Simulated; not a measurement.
## Electronic structure of CH₅OSi (doublet) in real space

The calculation's input:

```
basis:
  gaussian: {orbitals: def2-TZVPD}
crystal:
  periodic: [false, false, false]
  atoms:
    - symbol: C
      position_ang: [-0.761952, -3.048861, -1.405372]
    - symbol: O
      position_ang: [0.530076, -1.951526, 0.997938]
    - symbol: Si
      position_ang: [0.258527, -1.706902, -0.634236]
    - symbol: H
      position_ang: [-0.458246, -3.582971, -2.304443]
    - symbol: H
      position_ang: [-1.725492, -3.360417, -1.003789]
    - symbol: H
      position_ang: [1.532234, -1.615112, -1.406311]
    - symbol: H
      position_ang: [-0.442802, -0.399001, -0.679972]
    - symbol: H
      position_ang: [0.973515, -2.779292, 1.230667]
magnetization: {spin_polarized: true, initial_magnetization: 1}
hamiltonian: {xc: pbe0}
output: {forces: true, orbitals: {seedname: orbitals}}
```

Launched as:

```sh
dft run input.yaml --threads 1 --pin off --max-ram 2610MiB --events-out events.jsonl --progress --plain --runs-dir runs
```

Geometry: B3LYP/6-31G*.

Method: isolated molecule in a Gaussian basis; Kohn-Sham density functional theory, functional PBE0.

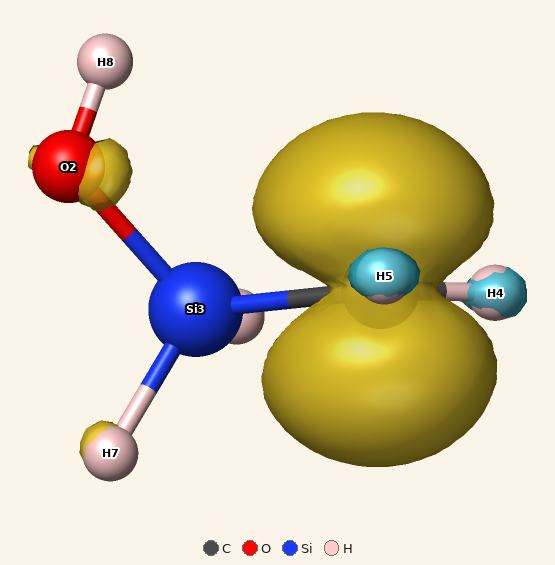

Figure 1. Isosurfaces of the spin density at +0.03 (yellow) and −0.03 e/Å³ (cyan), seen at a tilt.

### Which atoms carry the spin?

The unpaired spin (1 electron) lies mostly on C1 (about 0.8) and Si3 (about 0.1), in electrons by Hirshfeld's partition.

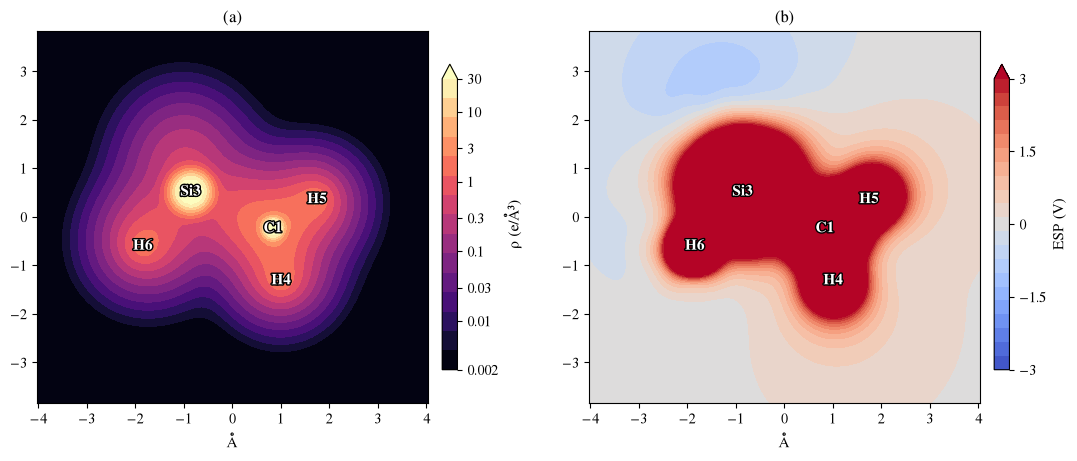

Figure 2. (a) electron density; (b) electrostatic potential on the plane of atoms H4, C1 and H5.

### Describe what can be read from this map.

- The plane passes through C, Si and H nuclei.
- C–Si (1.85 Å): ρ is about 0.98 e/Å³ halfway.
- C–H (1.09 Å): ρ at the midpoint is about 2 e/Å³.
- Si–H (1.49 Å): ρ is about 0.81 e/Å³ halfway.
- In this plane, outside the dense part of the molecule, the potential is most negative (−0.9 V) near O2, which lies off the plane.

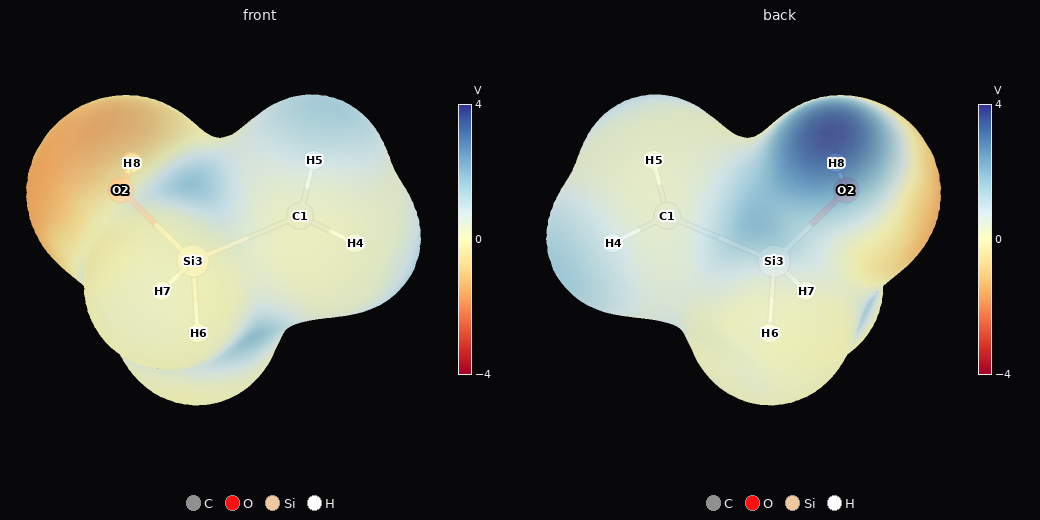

Figure 3. The molecular electrostatic potential painted on the density surface at 0.004 e/bohr³, seen from the front and from behind; the colour scale runs from red (negative) to blue (positive).

### Describe the electrostatic potential map.

The most negative region (about −1.6 V) lies over O2, the most positive (about +3.5 V) over H8. O2 is a likely acceptor of a hydrogen bond.

Time and hardware: the run behind this (8 atoms in its input) took 7.8 s of wall time on one thread of Intel Xeon Platinum 8259CL (Skylake/Cascade Lake). The host was shared, and the program was a development build.
